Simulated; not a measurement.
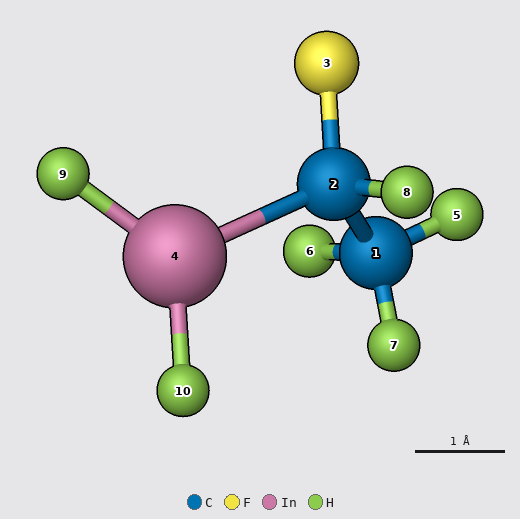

**Figure 1.** The structure (ball-and-stick view, seen at a tilt; atoms are numbered from 1 in the order of the input). Sticks mark near contacts.

**C2H6FIn: frequency calculation**

The run: frequency calculation of C2H6FIn, SMILES C[CH](F)[InH2]. Method and program: HF/STO-3G, RHF.

The geometry was optimised with HF/STO-3G. Figures and captions count atoms from 1; the log counts them from 0 in places.

Input:
```yaml
crystal:
  periodic: [false, false, false]
  atoms:
    - {symbol: C, position_ang: [-0.010074, 1.130010, -0.726210]}
    - {symbol: C, position_ang: [0.484414, 0.219596, 0.439855]}
    - {symbol: F, position_ang: [0.381001, 0.952309, 1.630022]}
    - {symbol: In, position_ang: [-0.470464, -1.717800, 0.487951]}
    - {symbol: H, position_ang: [0.511164, 2.084584, -0.722214]}
    - {symbol: H, position_ang: [-1.073844, 1.338888, -0.650551]}
    - {symbol: H, position_ang: [0.172388, 0.652615, -1.684664]}
    - {symbol: H, position_ang: [1.560408, 0.074558, 0.257498]}
    - {symbol: H, position_ang: [-1.244446, -2.150559, 1.788603]}
    - {symbol: H, position_ang: [-0.310647, -2.584202, -0.820390]}
basis:
  gaussian:
    orbitals: STO-3G
hamiltonian:
  xc: hf
phonons:
  temperatures: {t_min: 298.15, t_max: 298.15, t_step: 1}
```

Machine: 1 thread of Arm Neoverse V2, 112 GiB of memory available, shared host.

Launch command:
```bash
dft run input.yaml --threads 1 --pin off --max-ram 3480MiB --events-out events.jsonl --progress --plain --runs-dir runs
```

Log:
```
Functional definition: HF
  name "HF"
  exchange = exact_x
  correlation = 0
698 factors; integrals over basis functions are off by at most 2.0e-5 eV
mean field evaluation 1: about -159435.0332 eV, gradient 2.1e1 eV
mean field evaluation 2: about -159435.1648 eV, gradient 2.1e1 eV
mean field evaluation 4: about -159437.1404 eV, gradient 1.7e0 eV
mean field evaluation 8: about -159437.1554 eV, gradient 2.9e-4 eV
mean field -159437.15535962 eV, -5859.2073890806 hartree, gradient 2.7e-5 eV, S^2 0.000000; 0 other end points of the search recorded, 0 dependent functions left out
the calculation of the forces begins
reference -159437.15535962 eV, -5859.2073890806 hartree; 38, 38 occupied and 10, 10 virtual orbitals, 698 factors
these checks for a lower state are left out or cut short: stability, starts, cluster_reference, orbital_swaps, neighbouring_geometries, increment
698 factors; integrals over basis functions are off by at most 2.0e-5 eV
mean field evaluation 16: about -159437.1551 eV, gradient 3.0e-4 eV
mean field -159437.15510628 eV, -5859.2073797707 hartree, gradient 1.1e-6 eV, S^2 0.000000; 0 other end points of the search recorded, 0 dependent functions left out
[... from here on the field's lines of each further geometry are left out, up to the last ...]
the calculation of the forces begins
reference -159437.15532743 eV, -5859.2073878976 hartree; 38, 38 occupied and 10, 10 virtual orbitals, 698 factors
these checks for a lower state are left out or cut short: stability, starts, cluster_reference, orbital_swaps, neighbouring_geometries, increment
698 factors; integrals over basis functions are off by at most 2.0e-5 eV
mean field -159437.15532791 eV, -5859.2073879153 hartree, gradient 1.1e-6 eV, S^2 0.000000; 0 other end points of the search recorded, 0 dependent functions left out
the calculation of the forces begins
reference -159437.15532791 eV, -5859.2073879153 hartree; 38, 38 occupied and 10, 10 virtual orbitals, 698 factors
Total energy: -159437.15535962 eV, -5859.2073890806 hartree
Atom 0 at    -0.010074     1.130010    -0.726210 Å, force    -0.000213    -0.000039     0.000900 eV/Å
Atom 1 at     0.484414     0.219596     0.439855 Å, force    -0.000205     0.000366    -0.000038 eV/Å
Atom 2 at     0.381001     0.952309     1.630022 Å, force     0.000503    -0.000267    -0.000533 eV/Å
Atom 3 at    -0.470464    -1.717800     0.487951 Å, force     0.000202     0.000880     0.000338 eV/Å
Atom 4 at     0.511164     2.084584    -0.722214 Å, force    -0.000027     0.000157     0.000212 eV/Å
Atom 5 at    -1.073844     1.338888    -0.650551 Å, force    -0.000459     0.000332    -0.000584 eV/Å
Atom 6 at     0.172388     0.652615    -1.684664 Å, force     0.000066    -0.000307    -0.000561 eV/Å
Atom 7 at     1.560408     0.074558     0.257498 Å, force     0.000258    -0.000297     0.000502 eV/Å
Atom 8 at    -1.244446    -2.150559     1.788603 Å, force    -0.000042    -0.000447    -0.000160 eV/Å
Atom 9 at    -0.310647    -2.584202    -0.820390 Å, force    -0.000083    -0.000379    -0.000078 eV/Å
Dipole moment:    -0.054233    -0.314364    -0.189284 e Å
Vibrations: 77.15 207.10 223.71 253.02 418.83 492.94 554.47 698.15 826.94 1081.85 1156.48 1255.67 1400.01 1506.40 1624.42 1731.32 1836.25 1859.03 1923.07 2022.90 3505.82 3550.14 3728.01 3738.22 cm⁻¹, zero-point energy 2.211377 eV
```

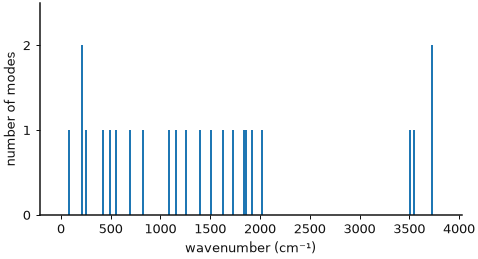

**Figure 2.** Harmonic vibrational wavenumbers from the force constants; neighbouring modes closer than 17 cm⁻¹ are counted in one stick. 24 modes from 77 to 3738 cm⁻¹, none imaginary.

Summary:

- outcome: converged
- total energy: −5859.207389 hartree
- basis functions: 48
- largest force: 0.001 eV/Å
- zero-point energy: 0.081267 hartree
- dipole moment: 1.78 D
- wavenumbers, lowest and highest: 77 and 3738 cm⁻¹
- wall time: 78 s
- peak memory: 0.12 GiB
